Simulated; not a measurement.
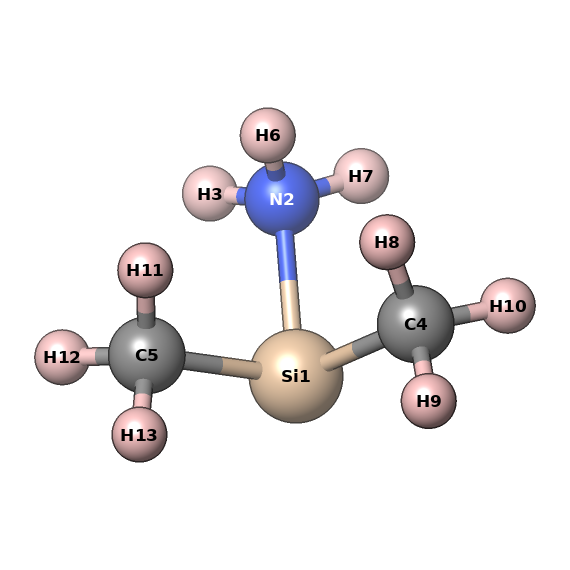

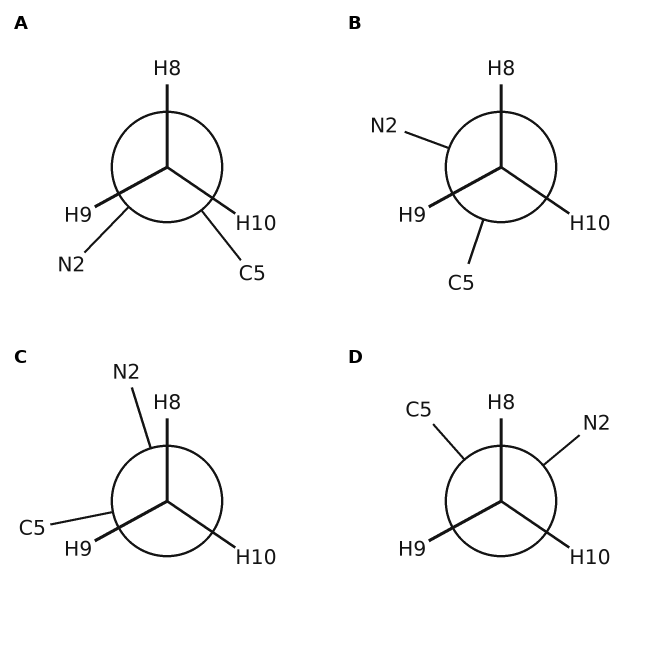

Atoms fade into the background with distance from the viewer. Bonds that would overlap in a projection are set slightly apart. The geometry was computed by an optimisation with PBE0-D4/def2-TZVP. No frequency run is at hand to confirm it as a minimum.

### Which Newman projection shows the view along C4–Si1, with C4 in front?

D. The torsion angle H8–C4–Si1–N2 is 50°, synclinal (gauche).

Timing: the PBE0-D4/def2-TZVP run behind this (13 atoms in its input) needed 23 s (wall time) on 4 threads (processor not recorded). The program was a development build.
